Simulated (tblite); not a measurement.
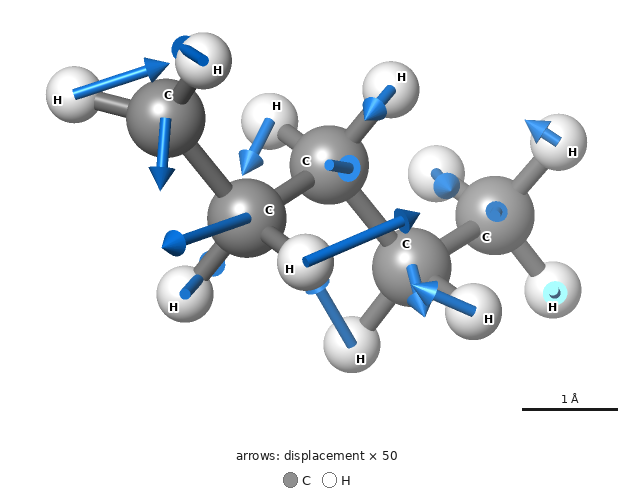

This is a relaxation of C$_{5}$H$_{11}$ (multiplicity 2). The starting structure is drawn; blue arrows show the displacements, 50 times their true length. The two geometries are superimposed by the best rigid fit.

Style: ball-and-stick. Shown from a free direction.

Method: tblite 0.8.0, GFN2-xTB geometry optimisation, gas phase. 

Describe the change and its energy.

Answer. After 17 geometry steps the energy has fallen by 6.26 kJ/mol. The largest move after the best rigid fit is that of a C atom, 0.031 Å. By element the largest moves are C 0.031 Å, H 0.030 Å. Near-neighbour distances that change, for instance: C–C 1.508 → 1.550 Å, C–C 1.496 → 1.470 Å, C–H 1.110 → 1.092 Å, C–H 1.087 → 1.073 Å. Among the angles between lasting bonds that change: C–C–H 110.7° → 107.6°, H–C–H 105.7° → 108.7°, C–C–H 108.2° → 110.4°.

Time and hardware: the GFN2-xTB geometry optimisation behind this (16 atoms in its input) took 0.07 s of wall time on one thread of Arm Neoverse V1, with a peak memory of 0.17 GiB. The host was shared, so the time is rough.
